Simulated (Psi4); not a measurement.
# Single-point calculation of InHBr

- system: InHBr, multiplicity 2, SMILES [Br][InH]
- method: CCSD/def2-SVP, UHF, IEF-PCM solvent carbon tetrachloride (Psi4 1.11)

The geometry comes from this level: PBE0-D4/def2-TZVP.

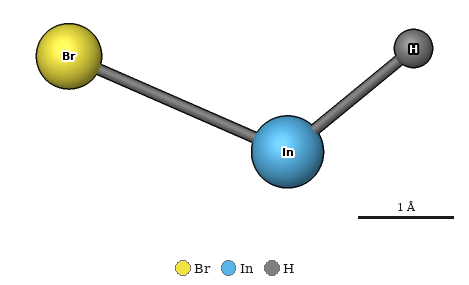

*The structure as given in the input (ball-and-stick view, seen at a tilt). Sticks mark near contacts.*

Outcome:

- outcome: refused by the program
- hardware: 1 thread of Intel Xeon (Sapphire Rapids), 16 GiB of memory available, shared host

Diagnosis:

Settings chosen away from the usual ones: qc_module set to occ. The program refused the input: “psi4.driver.p4util.exceptions.MissingMethodError: Method=ccsd is not available for any derivative level under conditions CC_TYPE=CONV, REFERENCE=UHF, FREEZE_CORE=FALSE, QC_MODULE=OCC. See Or did you mean? lccd ccd cc2 cc3 bccd cisd cisdt qcisd lccsd”

Input (calc.py):
```python
import psi4

psi4.set_memory('1600 MB')
psi4.set_num_threads(1)
psi4.set_output_file('run.log', False)

m = psi4.geometry("""
0 2
Br     1.752400    -0.309300     0.917000
In    -0.424600    -0.617800    -0.295300
H     -1.338700     0.862200    -0.635000
symmetry c1
""")

psi4.set_options({
    'basis': 'def2-SVP',
    'reference': 'uhf',
    'num_frozen_docc': 13,
    'qc_module': 'occ',
    'pcm': True,
})
psi4.pcm_helper("""
  Units = Angstrom
  Medium {
    SolverType = IEFPCM
    Solvent = CCl4
  }
  Cavity {
    Type = GePol
    RadiiSet = UFF
    Scaling = False
    Area = 0.5
    Mode = Implicit
  }
""")

e_tot, wfn = psi4.energy("ccsd", return_wfn=True)
print(f'total energy {e_tot:.8f} hartree = {e_tot * 27.211386:.5f} eV')
for k, v in sorted(psi4.core.scalar_variables().items()):
    print(f'{k:45s} {v:18.10f}')
```

Launch command:
```bash
python calc.py
```

Output:
```
Psi4 1.11 release
```

Standard output:
```
Traceback (most recent call last):
psi4.driver.p4util.exceptions.ManagedMethodError: Method=ccsd is not available for target derivative level (dertype=0) under conditions CC_TYPE=CONV, REFERENCE=UHF, FREEZE_CORE=FALSE, QC_MODULE=OCC. See

During handling of the above exception, another exception occurred:

Traceback (most recent call last):
psi4.driver.p4util.exceptions.ManagedMethodError: Method=ccsd is not available for target derivative level (dertype=0) under conditions CC_TYPE=CONV, REFERENCE=UHF, FREEZE_CORE=FALSE, QC_MODULE=OCC. See

During handling of the above exception, another exception occurred:

Traceback (most recent call last):
  [frames left out]
psi4.driver.p4util.exceptions.MissingMethodError: Method=ccsd is not available for any derivative level under conditions CC_TYPE=CONV, REFERENCE=UHF, FREEZE_CORE=FALSE, QC_MODULE=OCC. See Or did you mean? lccd ccd cc2 cc3 bccd cisd cisdt qcisd lccsd
```

Cost: the Psi4 run behind this (3 atoms in its input) lasted 1.4 s of wall time on one thread of Intel Xeon Platinum 8488C (Sapphire Rapids). The machine was shared with other jobs, which can slow a run.
